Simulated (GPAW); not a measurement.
# Deformation density of NaHg₂

NaHg₂ in the hexagonal space group P6/mmm, a = 5.121 Å and c = 3.403 Å. Plotted is the density by PBE in GPAW (a 450 eV cutoff and 5 × 5 × 7 k-points) minus the superposed densities of free spherical atoms, in a plane that holds the shortest Hg–Hg distance. The geometry is the one relaxed with PBE. Orange marks more electrons than in the free atoms, purple fewer; grey discs hide the 0.65 Å about each nucleus in or near the plane.

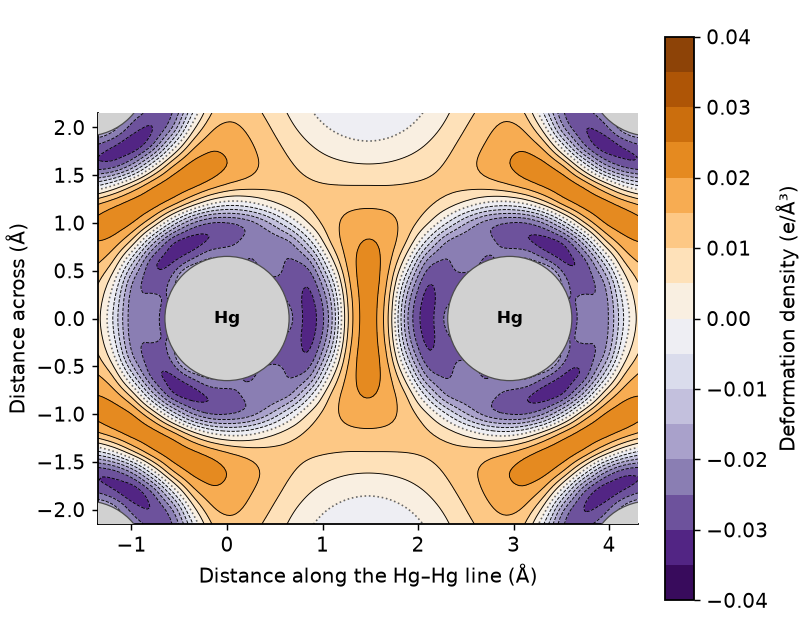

The two atoms are 2.96 Å apart, and the deformation density between them is highest about halfway, at 0.026 e/Å³. There is no strong ridge between the nuclei, as is usual for metals, whose bonding electrons are spread over the whole crystal. In the whole cell, more than half an ångström from the nuclei, the deformation density runs from −0.039 to 0.026 e/Å³. The structure is taken as given: this run doesn't tell whether it is the form that the compound takes at room conditions.

Values given without a source come from calculations.

Cost of the run (GPAW, SCF and density, PBE, NaHg2, 3 atoms, k-mesh 7×5×5, cutoff 450 eV): 8 s of wall time on 4 MPI ranks of Arm Neoverse V2, shared host.
